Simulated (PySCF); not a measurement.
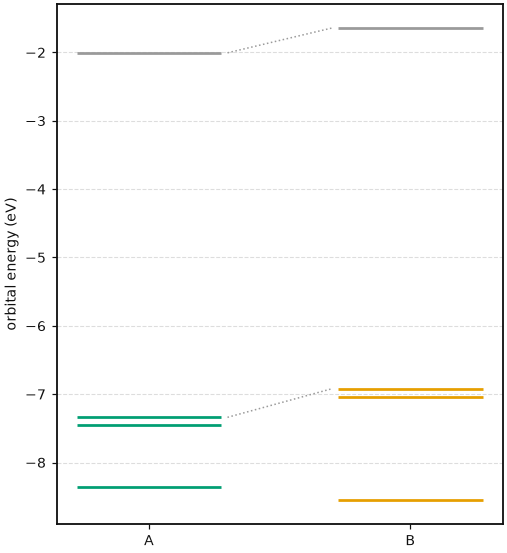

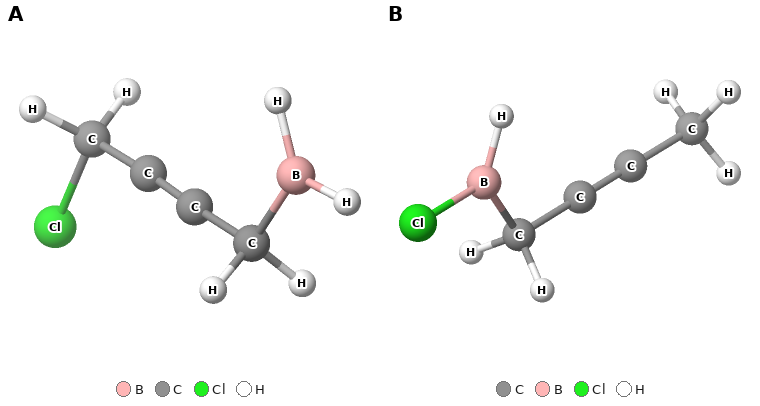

Related molecules: A is C₄H₆BCl, SMILES BCC#CCCl; B is C₄H₆BCl, SMILES CC#CCBCl. Frontier orbital energies, B3LYP/def2-SVPD in PySCF 2.14.0, at a GFN2-xTB geometry (no frequency check); drawn are at most three filled levels and, in grey, the LUMO with any level within 0.03 eV of it; dotted lines join the HOMOs and the LUMOs.

What does the change do to the frontier levels?

From A to B the HOMO rises by 0.42 eV and the LUMO rises by 0.36 eV, so the separation goes from 5.33 to 5.28 eV.

Caveats, for all or some of the runs: one conformer of a flexible molecule; the tight-binding geometry is rougher than a DFT one and adds to the error.

Time and hardware: two timed runs behind this (TDDFT B3LYP/def2-SVPD; inputs of 12 atoms) took 21 s of wall time each, on one thread of Arm Neoverse V1. The hosts were shared with other jobs, which can slow a run.
